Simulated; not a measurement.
# C$_{2}$H$_{5}$CaClSi: what the fields show

```xyz
10

C     0.4733   -0.5837    0.3093
C    -0.3027   -1.4428    1.0513
Ca   -1.3787   -1.3697   -1.4793
Cl   -1.4201   -1.8007   -3.8847
Si   -2.1855   -1.3623    1.2939
H     1.5427   -0.7606    0.1017
H     0.1002    0.4313    0.0405
H     0.1864   -2.3979    1.3385
H    -2.4504    0.0402    1.8130
H    -2.5051   -2.3173    2.4168
```

Geometry: PBE-D3(BJ)/def2-SVP.

Method: isolated molecule in a Gaussian basis; Kohn-Sham density functional theory, functional PBE0.

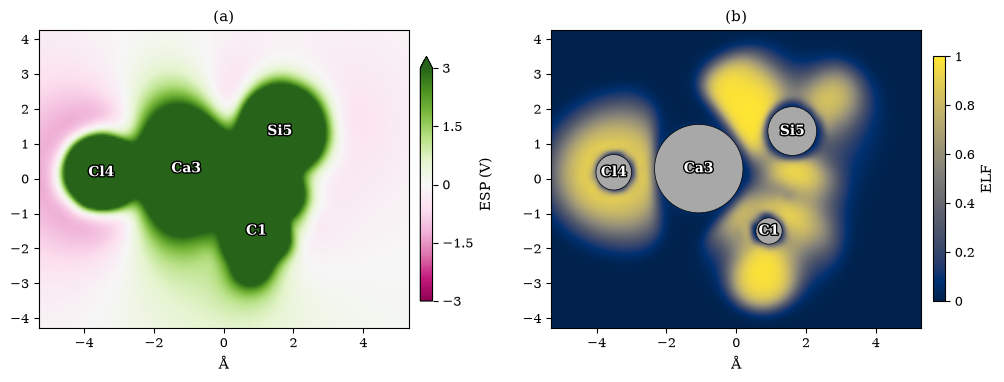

Figure 1. (a) molecular electrostatic potential; (b) electron localisation function on the plane of atoms C1, Ca3 and Si5. Grey discs cover the atomic cores in the ELF map.

What does the map show?

The plane passes through C, Ca, Cl and Si nuclei. Ca–Cl (2.44 Å): the ELF peaks at about 0.85 in the valence shell of Cl, 0.9 Å from its nucleus, and is about 0.30 at the midpoint (an ionic contact with no shared pair). C–Ca (2.69 Å): the ELF peaks at about 0.75 in the valence shell of C, 0.8 Å from its nucleus, and is about 0.15 at the midpoint. Ca–Si (2.89 Å): the ELF peaks at about 0.85 in the valence shell of Si, 1.1 Å from its nucleus, and is about 0.50 at the midpoint. In this plane, outside the dense part of the molecule, the potential is most negative (−1.3 V) near Cl4.

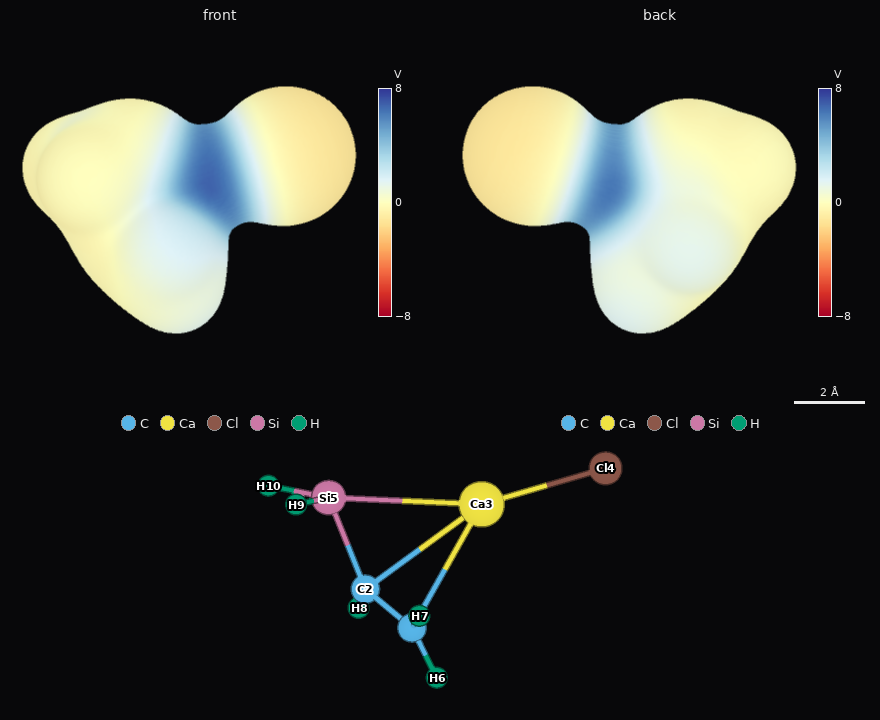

Figure 2. The electrostatic potential painted on the density surface at 0.002 e/bohr³, seen from the front and from behind; red is negative and blue positive. The bare structure is drawn below in the same view.

Where is the surface potential most negative and most positive?

The most negative region (about −1.2 V) lies over Cl4, the most positive (about +6.6 V) over Ca3.

How polar is the molecule by this calculation?

Its dipole moment is 2.67 D.

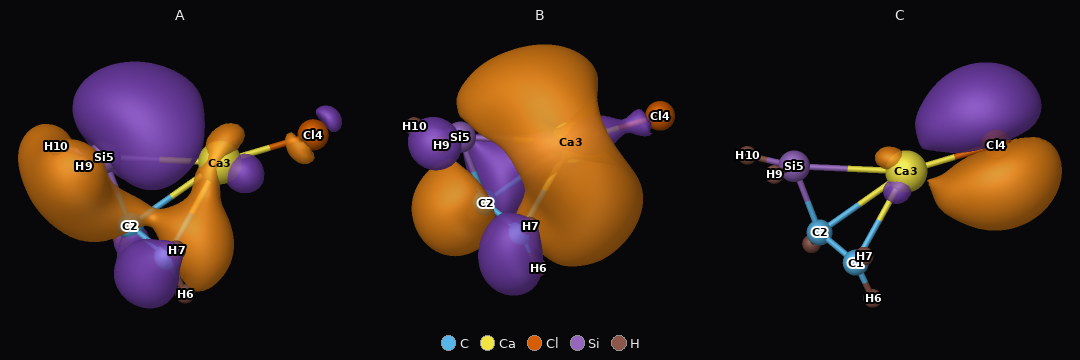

Figure 3. Three frontier orbitals at ±0.06 Å⁻³ᐟ² (orange and purple are the two phases), in no order.

Which picture is the HOMO−1, the HOMO and the LUMO?

C is the HOMO−1 (−8.16 eV). By Hirshfeld shares it lies mainly on Cl4 (about 90 %); largely a lone pair of Cl4. A is the HOMO (−5.90 eV). Its weight (Hirshfeld) is mainly on Si5 (about 55 %), Ca3 (about 20 %), C1 (about 10 %) and C2 (about 5 %). B is the LUMO (−2.11 eV). Its weight (Hirshfeld) is mainly on Ca3 (about 45 %), C2 (about 20 %), C1 (about 15 %) and Si5 (about 10 %).

What is the HOMO–LUMO gap?

3.79 eV between the orbital energies.

Cost: the run behind this (10 atoms in its input) needed 10 s on 2 threads of Arm Neoverse V2. Command: `dft run input.yaml --threads 2 --pin off --max-ram 4350MiB --events-out events.jsonl --progress --plain --runs-dir runs`. The host was shared, so the time is rough. The program was a development build.
